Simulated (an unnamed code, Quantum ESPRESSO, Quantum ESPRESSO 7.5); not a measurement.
## honeycomb PbTe, 1 layer: biaxial strain by an ASE script

How do the band edges of honeycomb PbTe, 1 layer move against the vacuum when the sheet is stretched?

Program: Quantum ESPRESSO 7.5. Level of theory: plane-wave DFT, PBE, GBRV ultrasoft pseudopotentials (geometry by the unnamed code with PAW datasets; geometry under PBE). Results are calculated unless marked as measured.

### Step 1. The starting structure

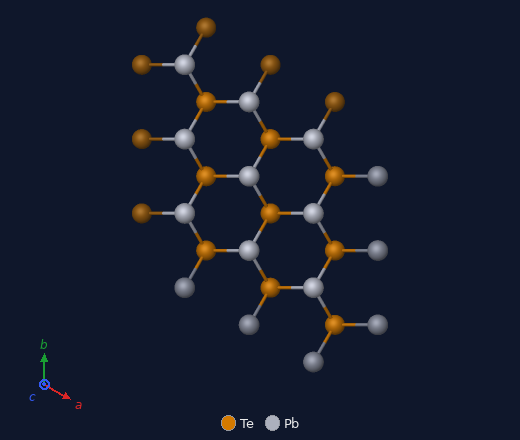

Start, viewed from above; tellurium orange, lead light grey. 3×3×1 cells are drawn. Some periodic images of atoms are drawn too.

The cell holds 2 atoms: 1 Te and 1 Pb. Cell: a = 4.290 Å, b = 4.290 Å, c = 16.700 Å, α = 90.0°, β = 90.0°, γ = 120.0°. It derives from PbTe. Vacuum lies along c.

This sheet is a model structure: its symmetry is held, and its stability is not tested here.

### Step 2. Relaxation with the unnamed code

The geometry comes first, from a plane-wave PAW code, so that the later runs on this slab share one structure.

Contents of input.yaml:

```yaml
crystal:
  lattice:
    - [4.29, 0.0, 0.0]
    - [-2.145, 3.7152489822, 0.0]
    - [0.0, 0.0, 16.7]
  atoms:
    - { symbol: Te, position: [0.6666666667, 0.3333333333, 0.4491017964] }
    - { symbol: Pb, position: [0.3333333333, 0.6666666667, 0.5508982036] }
kpoints:
  mp_grid: { grid: [6, 6, 1] }
hamiltonian:
  xc: pbe
scf:
  occupations: { method: fermi_dirac, width: 0.05 }
  convergence: { dr2_threshold: 1.0e-08 }
efield:
  axis: 3
  dipole_correction: true
  ramp_position: 0.97
  ramp_width: 0.04
relax:
  f_tol: 0.01
  cell: { fix: [c, alpha, beta] }
output:
  write_potential: true
  write_density: true
  volumetric_format: npy
```

Run with:

```
dft run input.yaml --threads 2 --pin off --max-ram 4096MiB --backend cpu --events-out ev --progress --plain --runs-dir out
```

Numbers of over 12 decimals in the logs are rounded to 6 here.

Output:

```text
Warning: relax.cell: scf.convergence.dr2_threshold = 1e-8 eV is looser than the 2e-10 eV advised for a relaxation that steers and ends on the stress (1e-10 eV for each atom of the cell: 2). What an SCF threshold leaves in a stress goes as its square root, and in the free energy as the threshold itself, and one threshold admits the most on a small cell: [figures from the program's tests cut] Set scf.convergence.dr2_threshold to 2e-10 eV or tighter. The threshold is an SCF's pass mark: one that does not reach it within its budget of iterations ends unconverged, or closes short of it on a stop that the run arms, and scf.convergence.dr2_threshold's page says what that costs each kind of run
Engine: dft, aarch64-unknown-linux-gnu
Pseudopotentials: kind: paw
Pseudopotential: Te, paw, valence charge 16, recommended cutoff 420 eV (normal), Te.paw
Pseudopotential: Pb, paw, valence charge 14, recommended cutoff 420 eV (normal), Pb.paw
Functional definition: PBE
  parameter kappa = 0.804
  parameter beta = 0.066725
  exchange = pbe_x(kappa = kappa, mu = beta*pi^2/3)
  correlation = pbe_c(beta = beta)
Crystal: 2 atoms, lattice volume = 266.172 Å³
Basis set: ecut = 420 eV, 5173 PW (Γ), exchange–correlation on 60×60×240 points (8 copies of the dense FFT grid, shifted against one another)
Bands: 19, of which v1, the nominal top of the filled ones, is band 15 counted from 1 (14 counted from 0)
Symmetry: 6 space group operations
Space group: P3m1 (ITA 156), of the structure as read, at distance tolerance 6.4e-5 Å
k-points: 7 of 36 (time reversal used)
Non-local potential: Te, projectors of the file, l = 0: 2, l = 1: 2, l = 2: 2, l = 3: 2
Non-local potential: Pb, projectors of the file, l = 0: 2, l = 1: 2, l = 2: 2, l = 3: 2
PAW form: soft (Blöchl's): semilocal exchange-correlation on the pseudo side does not see the compensation charge
PAW one-centre angular grid: Te, 590 points (default); XC on 64 Gauss nodes
PAW one-centre angular grid: Pb, 590 points (default); XC on 64 Gauss nodes
Initial density: superposition of atomic densities (neutral atoms: chi_scale 0, normalization atom), corrected by the library's trained network
Initial wavefunctions: pseudopotential atomic-orbital guess
Functional: x = pbe(κ = 0.804, μ = 0.219515), c = pbe(β = 0.066725)
SCF iter   1: F=—  HF=-18886.764280 eV  |F-HF|=—  |Δ(HF+E_count)|=         —  Δρ=9.58e-4  dr2=6.65e-3  ethr=1.77e-3  p=0.113 e·Å  D=7.66e-2 V/Å  ΔV_dip=-1.28 eV  dr2_dipole=3.19e-4  V_vac-E_F(+/−)=3.45/4.73 eV  ⟨swp⟩=8.3  Hψ=812  notcnv=0
efield: sawtooth ramp at fractional position 0.9700 (set: `efield.ramp_position`, or a place that a band, a saddle search or an elastic batch's reference lends), width 0.0400; the density the first Hamiltonian is built on has a dipole p = 0.113 e·Å; the dipole correction subtracts the counter field D = 7.66e-2 V/Å, which shifts the + side's vacuum level by -1.28 eV against the − side's; the planar-averaged density in the ramp window peaks in size at 1.0e-5 e/Å³
preconditioner: auto → Resta (q_TF=auto, 1.896 Å⁻¹)  ε∞=1.5  [insulator: Δε(μ)=1.633 eV  Ē_g=13.980 eV  σ=0.050 eV  W_gap=1.00  n_scr=40 (ndim 8)  ℏωp=10.2 eV  f_vac=0.665  D(μ)=0.00/eV (n_scr^D=0)  ε∞_Penn≈1.5  vacuum switching on, ρ_ref=1.4e-2 e/Å³]
SCF iter   2: F=—  HF=-18886.765997 eV  |F-HF|=—  |Δ(HF+E_count)|=   1.72e-3  Δρ=6.63e-4  dr2=9.36e-3  ethr=2.22e-5  p=0.103 e·Å  D=6.99e-2 V/Å  ΔV_dip=-1.17 eV  dr2_dipole=3.02e-3  V_vac-E_F(+/−)=3.50/4.67 eV  ⟨swp⟩=2.7  Hψ=308  notcnv=0
SCF iter   3: F=—  HF=-18886.765442 eV  |F-HF|=—  |Δ(HF+E_count)|=   5.54e-4  Δρ=4.43e-4  dr2=3.10e-3  ethr=2.22e-5  p=0.120 e·Å  D=8.16e-2 V/Å  ΔV_dip=-1.36 eV  dr2_dipole=6.33e-4  V_vac-E_F(+/−)=3.40/4.76 eV  ⟨swp⟩=2.4  Hψ=180  notcnv=0
SCF iter   4: F=—  HF=-18886.765638 eV  |F-HF|=—  |Δ(HF+E_count)|=   1.96e-4  Δρ=1.87e-4  dr2=3.65e-4  ethr=1.03e-5  p=0.118 e·Å  D=8.02e-2 V/Å  ΔV_dip=-1.34 eV  dr2_dipole=5.50e-5  V_vac-E_F(+/−)=3.42/4.76 eV  ⟨swp⟩=2.0  Hψ=169  notcnv=0
SCF iter   5: F=—  HF=-18886.765793 eV  |F-HF|=—  |Δ(HF+E_count)|=   1.55e-4  Δρ=5.43e-5  dr2=2.73e-5  ethr=1.22e-6  p=0.118 e·Å  D=8.02e-2 V/Å  ΔV_dip=-1.34 eV  dr2_dipole=4.55e-6  V_vac-E_F(+/−)=3.43/4.76 eV  ⟨swp⟩=2.0  Hψ=172  notcnv=0
SCF iter   6: F=—  HF=-18886.765794 eV  |F-HF|=—  |Δ(HF+E_count)|=   4.65e-7  Δρ=8.84e-6  dr2=3.24e-7  ethr=9.09e-8  p=0.118 e·Å  D=8.00e-2 V/Å  ΔV_dip=-1.34 eV  dr2_dipole=4.53e-9  V_vac-E_F(+/−)=3.43/4.77 eV  ⟨swp⟩=2.0  Hψ=155  notcnv=0
SCF iter   7: F=—  HF=-18886.765718 eV  |F-HF|=—  |Δ(HF+E_count)|=   7.55e-5  Δρ=2.17e-6  dr2=1.51e-8  ethr=1.08e-9  p=0.118 e·Å  D=8.01e-2 V/Å  ΔV_dip=-1.34 eV  dr2_dipole=6.40e-10  V_vac-E_F(+/−)=3.43/4.77 eV  ⟨swp⟩=3.0  Hψ=290  notcnv=0
SCF iter   8: F=-18886.765718 eV  HF=-18886.765718 eV  |F-HF|=3.24e-10  |Δ(HF+E_count)|=   1.47e-8  Δρ=5.46e-7  dr2=8.67e-10  ethr=3.33e-11  p=0.118 e·Å  D=8.00e-2 V/Å  ΔV_dip=-1.34 eV  dr2_dipole=1.99e-14  V_vac-E_F(+/−)=3.43/4.77 eV  ⟨swp⟩=8.9  Hψ=807  notcnv=0
SCF 1 converged in 8 iterations: F = -18886.765718 eV  dr2 = 8.67e-10
  greatest PAW one-centre occupation: 0.998 electrons in one spin orbital (limit 2), on the Te atom at site 0 (counted from 0), in its partial waves of l = 2
relax step   1: F+E_penalty+E_count = -18886.76571827 eV  Δ(F+E_penalty+E_count) = +0.000e0 eV  max|allowed force component| = 2.840e-2 eV/Å  Δτ_max = 0.0000 Å  P = +0.120 GPa  Ω = 266.172 Å³  fix = [c, alpha, beta]  reactions: c +0.029 GPa  (8 SCF iters, accepted)
Crystal: 2 atoms, lattice volume = 268.859 Å³
Basis set: ecut = 420 eV, 5197 PW (Γ), exchange–correlation on 60×60×240 points (8 copies of the dense FFT grid, shifted against one another)
Initial density: handed on by an earlier stage of this run
Initial wavefunctions: those handed on with the density
iter 1 solved again at ethr=9.21e-7 eV; its pass at ethr=3.10e-3 eV (dr2=2.76e-4 eV) is discarded
SCF iter   1: F=—  HF=-18886.767692 eV  |F-HF|=—  |Δ(HF+E_count)|=         —  Δρ=1.42e-4  dr2=2.52e-4  ethr=9.21e-7  p=0.119 e·Å  D=8.00e-2 V/Å  ΔV_dip=-1.34 eV  dr2_dipole=7.41e-5  V_vac-E_F(+/−)=3.45/4.79 eV  ⟨swp⟩=2.9  Hψ=915  notcnv=0
[...]
SCF iter   4: F=—  HF=-18886.767939 eV  |F-HF|=—  |Δ(HF+E_count)|=   1.11e-6  Δρ=4.72e-5  dr2=5.42e-5  ethr=1.82e-7  p=0.126 e·Å  D=8.32e-2 V/Å  ΔV_dip=-1.39 eV  dr2_dipole=1.52e-5  V_vac-E_F(+/−)=3.51/4.90 eV  ⟨swp⟩=2.0  Hψ=152  notcnv=0
SCF iter   5: F=—  HF=-18886.767935 eV  |F-HF|=—  |Δ(HF+E_count)|=   3.85e-6  Δρ=2.03e-5  dr2=8.56e-6  ethr=1.81e-7  p=0.125 e·Å  D=8.29e-2 V/Å  ΔV_dip=-1.38 eV  dr2_dipole=2.37e-6  V_vac-E_F(+/−)=3.52/4.90 eV  ⟨swp⟩=1.0  Hψ=133  notcnv=0
SCF iter   6: F=—  HF=-18886.767856 eV  |F-HF|=—  |Δ(HF+E_count)|=   7.89e-5  Δρ=5.28e-6  dr2=4.91e-7  ethr=2.85e-8  p=0.125 e·Å  D=8.27e-2 V/Å  ΔV_dip=-1.38 eV  dr2_dipole=1.30e-7  V_vac-E_F(+/−)=3.52/4.90 eV  ⟨swp⟩=1.6  Hψ=139  notcnv=0
SCF iter   7: F=-18886.767856 eV  HF=-18886.767856 eV  |F-HF|=3.06e-9  |Δ(HF+E_count)|=   2.73e-8  Δρ=8.11e-7  dr2=4.60e-9  ethr=3.33e-11  p=0.125 e·Å  D=8.27e-2 V/Å  ΔV_dip=-1.38 eV  dr2_dipole=1.00e-9  V_vac-E_F(+/−)=3.52/4.90 eV  ⟨swp⟩=8.1  Hψ=889  notcnv=0
SCF 3 converged in 7 iterations: F = -18886.767856 eV  dr2 = 4.60e-9
relax step   3: F+E_penalty+E_count = -18886.76785603 eV  Δ(F+E_penalty+E_count) = -2.770e-4 eV  max|allowed force component| = 6.647e-2 eV/Å  Δτ_max = 0.0144 Å  P = +0.034 GPa  Ω = 273.130 Å³  energy of the carried Pulay correction = -2.389e-4 eV  fix = [c, alpha, beta]  reactions: c +0.065 GPa  (7 SCF iters, accepted)
[...]
relax step   4: F+E_penalty+E_count = -18886.76828339 eV  Δ(F+E_penalty+E_count) = -4.274e-4 eV  max|allowed force component| = 8.583e-3 eV/Å  Δτ_max = 0.0073 Å  P = -0.010 GPa  Ω = 272.416 Å³  energy of the carried Pulay correction = -2.148e-4 eV  fix = [c, alpha, beta]  reactions: c -0.008 GPa  (6 SCF iters, accepted)
Initial wavefunctions: pseudopotential atomic-orbital guess (no wavefunctions were taken with the density)
iter 1 solved again at ethr=5.42e-7 eV; its pass at ethr=3.10e-3 eV (dr2=1.62e-4 eV) is discarded
SCF iter   1: F=—  HF=-18886.766451 eV  |F-HF|=—  |Δ(HF+E_count)|=         —  Δρ=8.26e-5  dr2=6.60e-7  ethr=5.42e-7  p=0.125 e·Å  D=8.30e-2 V/Å  ΔV_dip=-1.39 eV  dr2_dipole=5.18e-8  V_vac-E_F(+/−)=3.49/4.88 eV  ⟨swp⟩=3.7  Hψ=1156  notcnv=0
efield: sawtooth ramp at fractional position 0.9700 (set: `efield.ramp_position`, or a place that a band, a saddle search or an elastic batch's reference lends), width 0.0400; the density the first Hamiltonian is built on has a dipole p = 0.125 e·Å; the dipole correction subtracts the counter field D = 8.30e-2 V/Å, which shifts the + side's vacuum level by -1.39 eV against the − side's; the planar-averaged density in the ramp window peaks in size at 3.0e-6 e/Å³
preconditioner: auto → Resta (q_TF=auto, 1.889 Å⁻¹)  ε∞=1.5  [insulator: Δε(μ)=1.605 eV  Ē_g=13.883 eV  σ=0.050 eV  W_gap=1.00  n_scr=40 (ndim 8)  ℏωp=10.1 eV  f_vac=0.666  D(μ)=0.00/eV (n_scr^D=0)  ε∞_Penn≈1.5  vacuum switching on, ρ_ref=1.4e-2 e/Å³]
SCF iter   2: F=—  HF=-18886.767807 eV  |F-HF|=—  |Δ(HF+E_count)|=   1.36e-3  Δρ=4.15e-5  dr2=6.24e-7  ethr=2.20e-9  p=0.125 e·Å  D=8.29e-2 V/Å  ΔV_dip=-1.38 eV  dr2_dipole=1.62e-7  V_vac-E_F(+/−)=3.49/4.88 eV  ⟨swp⟩=3.0  Hψ=278  notcnv=0
SCF iter   3: F=—  HF=-18886.768220 eV  |F-HF|=—  |Δ(HF+E_count)|=   4.13e-4  Δρ=2.42e-5  dr2=1.07e-6  ethr=2.08e-9  p=0.125 e·Å  D=8.30e-2 V/Å  ΔV_dip=-1.39 eV  dr2_dipole=2.49e-7  V_vac-E_F(+/−)=3.49/4.88 eV  ⟨swp⟩=3.6  Hψ=221  notcnv=0
SCF iter   4: F=—  HF=-18886.768404 eV  |F-HF|=—  |Δ(HF+E_count)|=   1.83e-4  Δρ=1.21e-5  dr2=2.60e-8  ethr=2.08e-9  p=0.125 e·Å  D=8.30e-2 V/Å  ΔV_dip=-1.39 eV  dr2_dipole=3.54e-9  V_vac-E_F(+/−)=3.49/4.88 eV  ⟨swp⟩=2.1  Hψ=157  notcnv=0
SCF iter   5: F=-18886.768500 eV  HF=-18886.768499 eV  |F-HF|=1.82e-6  |Δ(HF+E_count)|=   9.50e-5  Δρ=1.10e-6  dr2=8.35e-10  ethr=3.33e-11  p=0.125 e·Å  D=8.30e-2 V/Å  ΔV_dip=-1.39 eV  dr2_dipole=3.56e-13  V_vac-E_F(+/−)=3.49/4.88 eV  ⟨swp⟩=15.3  Hψ=1015  notcnv=0
SCF 5 converged in 5 iterations: F = -18886.768500 eV  dr2 = 8.35e-10
relax step   5: F+E_penalty+E_count = -18886.76850044 eV  Δ(F+E_penalty+E_count) = -2.170e-4 eV  max|allowed force component| = 8.650e-3 eV/Å  Δτ_max = 0.0000 Å  P = -0.010 GPa  Ω = 272.416 Å³  fix = [c, alpha, beta]  reactions: c -0.009 GPa  stress off target by 1.07e-2 GPa on what of the cell is left free  SCF on the basis re-selected at this cell (its energy is not comparable with the rows above)  (5 SCF iters)
basis re-selected at this cell: Δ(F+E_penalty+E_count) = -2.170e-4 eV, ΔP = -0.000 GPa vs the last step (what re-selecting the basis moved, of the pressure what is left beyond the Pulay correction that the steps carried, after the strain that the cell walked since its last selection, with what the two solves' SCF thresholds leave and, on support functions, any second-order correction that the steps lacked; it is no m [...]
WARN: The output density's exchange-correlation potential varies sharply where the density is thin. Do not read a vacuum level from v_tot or v_xc, or from such a field of the output density. On a cell that repeats whose density bears no net charge and no dipole along the vacuum's axis use v_es (v_loc + v_h of the components); under efield.dipole_correction with no amplitude use v_es + v_field, which holds any externa [...]
SCF converged after 5 iterations
Free energy (F): -18886.768500 eV
Harris-Foulkes:  -18886.768499 eV  (|F-HF|=1.82e-6)
Internal energy: -18886.768500 eV  (E = F + TS)
E sigma→0 (E₀):  -18886.768500 eV
Entropy (-TS):   -0.000000 eV (-0.000 meV/atom)
Fermi energy:    -0.921998 eV
Dipole field:    D = 0.083003 V/Å  (p = 0.124958 e·Å, saw-weighted, corrected)
Work function:   Φ+ = 3.4889 eV   Φ− = 4.8751 eV
Levels:          The Fermi level and band energies are counted from a zero that moves with the ramp; work functions are not
--- Per-component energies (eV) ---
  E_band       = -611.763070
  E_kinetic    = 468.003638
  E_local      = -11373.940590  (includes V_loc(G=0)·N_el)
  E_nonlocal   = 39.595646
  E_hartree    = 5602.380642
  E_xc         = -343.889610
  E_vxc        = -234.883852  (∫ρ·V_xc dr)
  E_paw        = -15068.088274  (= ΣΔE_a)
  E_vpaw       = -715.033285  (= ΣTr[D̂ρ^β])
  E_aug_tail   = -0.000145  (compensation charges beyond the density's cutoff)
  E_efield     = 0.005186  (sawtooth field / dipole correction)
  E_vefield    = -0.265840  (∫n·V_field dr)
  E_ewald      = 1789.165006
  E_smearing   = -0.000000  (= −TS)
  E_closure    = -0.000000  (closes the sum)
  Σ components = -18886.768500   (vs F -18886.768500, Δ=0.00e0)
--- Forces (eV/Å), atoms counted from 1 ---
  atom   1  Te     0.00000000     0.00000000     0.00865413
  atom   2  Pb     0.00000000    -0.00000000    -0.00864661
  max |Σ_I F_I| component: 7.52e-6 eV/Å
--- Stress (GPa, compression-positive) ---
       -0.010673      -0.000000       0.000000
       -0.000000      -0.010673       0.000000
        0.000000       0.000000      -0.008635
  P = ⅓ Tr σ = -0.0100 GPa (-0.100 kbar)
--- Band table (eV; the first three rows and the last of 7) ---
  k-point 0: bands = [... 11 lower, -8.2283, -1.9840, -1.7464, -1.7464, -0.1389, 1.9222, 1.9222, 2.4516]
  k-point 1: bands = [... 11 lower, -8.3036, -2.9801, -2.0769, -1.8998, 0.3439, 1.6737, 2.1715, 2.8067]
  k-point 2: bands = [... 11 lower, -8.6904, -3.9179, -2.5923, -2.2804, 0.1385, 1.7730, 2.3361, 3.4843]
  k-point 6: bands = [... 11 lower, -9.2197, -4.2680, -3.2321, -2.8428, 0.4985, 1.9080, 2.2745, 5.0415]
--- Relaxed structure (4 steps of the walk, 4 accepted, 1 SCFs on fresh bases) ---
  F+E_penalty+E_count = -18886.76850044 eV   max|allowed force component| = 8.650e-3 eV/Å   (the final SCF, on the basis selected at the relaxed cell)
  cell:  # Å, volume = 272.4156 Å³
    - [4.340027, 0.0, 0]
    - [-2.170013, 3.758574, 0]
    - [0, 0, 16.7]
  atoms:
    - { symbol: Te, position: [0.666667, 0.333333, 0.449632] }
    - { symbol: Pb, position: [0.333333, 0.666667, 0.550368] }
```

Run time: 6.9 s. Hardware: 2 threads of Arm Neoverse V2, shared host; peak memory 0.44 GiB.

Relaxation path:

```
step  energy less that of the first step (eV)  largest force component (eV/Å)  pressure (GPa)  volume (Å³)
   1                                   0.0000                          0.0284            0.12       266.17
   2                                  -0.0019                          0.0152            0.04       268.86
   3                                  -0.0021                          0.0665            0.03       273.13
   4                                  -0.0026                          0.0086           -0.01       272.42
  5*                                  -0.0028                          0.0086           -0.01       272.42
```

Relaxation steps marked * repeat the geometry before them on a plane-wave basis chosen anew for their cell, so energy and pressure can jump there.

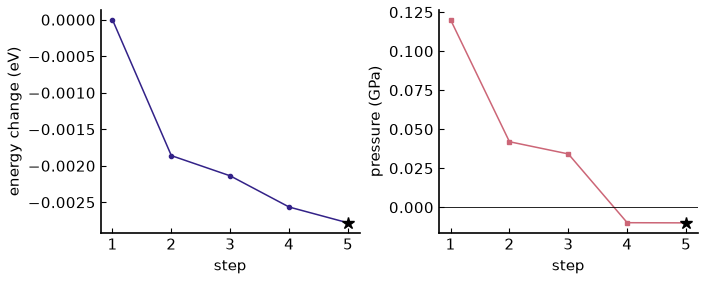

Energy and pressure along the relaxation. Stars mark steps on a basis chosen anew.

```
cell as run  before  after  change
      a (Å)   4.290  4.340  +1.2 %
      b (Å)   4.290  4.340  +1.2 %
```

Final coordinates:

```
Te Pb
1.0
     4.34003    0.00000    0.00000
    -2.17001    3.75857    0.00000
     0.00000    0.00000   16.70000
Te Pb
1 1
Direct
  0.66667 0.33333 0.44963
  0.33333 0.66667 0.55037
```

Read from the output:

```
free energy                                                      : -18886.7685 eV
Fermi energy                                                     : -0.9220 eV
gap by band count                                                : 1.608 eV
symmetry operations                                              : 6
dipole along the normal                                          : 0.1250 e·Å
vacuum level at the upper face over a Fermi level inside the gap : 3.489 eV
vacuum level at the lower face over a Fermi level inside the gap : 4.875 eV
```

[end of part 1 of 2]

[Logs are printed without paths, hosts, clocks, repeated set-up lines and the standing remarks that a program may print on its own settings, such as how far it seeks lower states.]

[Hosts, paths, dates, database ids (printed as entryN), source tags and the programs' standing remarks are cut or masked in the printed files.]

[Maps of the electrostatic potential energy from the unnamed code leave out the sawtooth potential of an applied field or a dipole correction, so their vacuum need not be flat; planar profiles and work functions include it.]
